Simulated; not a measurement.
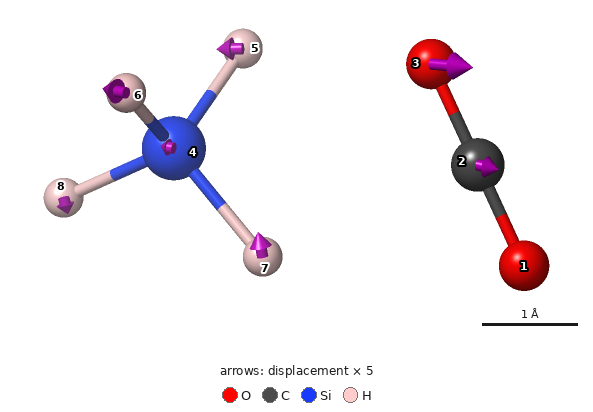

A relaxation of CH₄O₂Si. The starting structure is drawn; purple arrows show the displacements, magnified 5 times. The two geometries are superimposed by the best rigid fit.

A ball-and-stick model, seen at a tilt.

All numbers below come from RKS PBE0-D4/def2-TZVP. Set-up: force threshold 0.005 eV/Å; at most 200 steps.

**Which element moves most?**

Oxygen: up to 0.10 Å, against 0.07 Å for hydrogen.

**Describe the change and its energy.**

O3 moves most after the best rigid fit: 0.10 Å. Largest moves by element: O 0.10 Å, H 0.07 Å, C 0.05 Å, Si 0.03 Å. Among the contacts that change: Si4–H7 1.505 → 1.487 Å, C2–O3 1.175 → 1.157 Å, Si4–H5 1.501 → 1.484 Å, O1–C2 1.173 → 1.156 Å. After 8 geometry steps the energy has fallen by 1.08 kcal/mol. The largest force component goes from 1.8 to 0.0042 eV/Å. Cost: 12 s on 4 threads of Arm Neoverse V2, on a shared host.

Limits of the set-up: the start holds two separate molecules, 3.0 Å apart at their closest, whose relative position is a soft coordinate.
